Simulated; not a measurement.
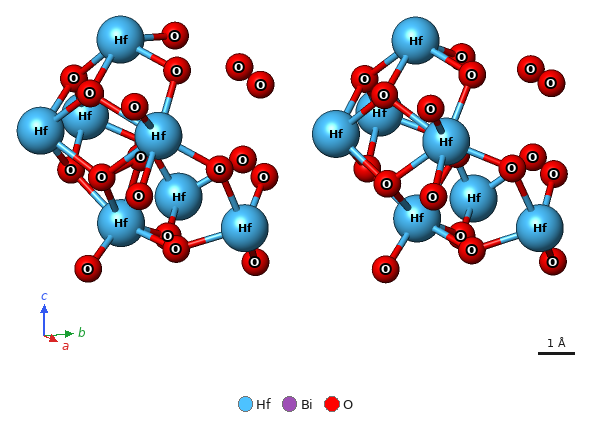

Two geometries of a defect cell of composition Hf₃₀BiO₆₄ (cell charge +1), drawn at one scale. One is the start of a relaxation, the other its converged end. A ball-and-stick model of the atoms within 4.2 Å of the atom that moves most (axes of the cell of the calculation (origin shifted)), seen slightly off an axis.

Level of theory: DFT, PBEsol, PAW, plane waves. Settings: plane-wave cutoff 420 eV; k-point mesh 1 × 1 × 1; mesh shifted by (0.25, 0.25, 0.25); no spin polarisation; atoms relaxed in a fixed cell; force threshold 0.03 eV/Å; at most 80 steps.

Which geometry has the lower energy?

The left one is the relaxed one. After 18 geometry steps the energy has fallen by 3.040 eV per cell of the calculation. The largest force component goes from 2.2 to 0.012 eV/Å. The largest moves, 0.68 Å, are those of O atoms. By element the largest moves are O 0.68 Å, Hf 0.38 Å, Bi 0.06 Å. The cell stays as it was. Some distances before and after: O–O 2.509 → 1.503 Å, Hf–Hf 3.384 → 3.917 Å, Hf–Hf 3.485 → 3.793 Å, Hf–Hf 3.423 → 3.602 Å. Bond angles that change, for instance: Hf–O–Hf 105.9° → 135.1°, Hf–O–Hf 123.9° → 131.8°. The run took 26 s on 1 × NVIDIA GB200 with 8 threads of Arm Neoverse-V2, peak memory 2 GiB.

Limits of the set-up: the cell is charged, on a uniform background, and energies carry no finite-size correction.
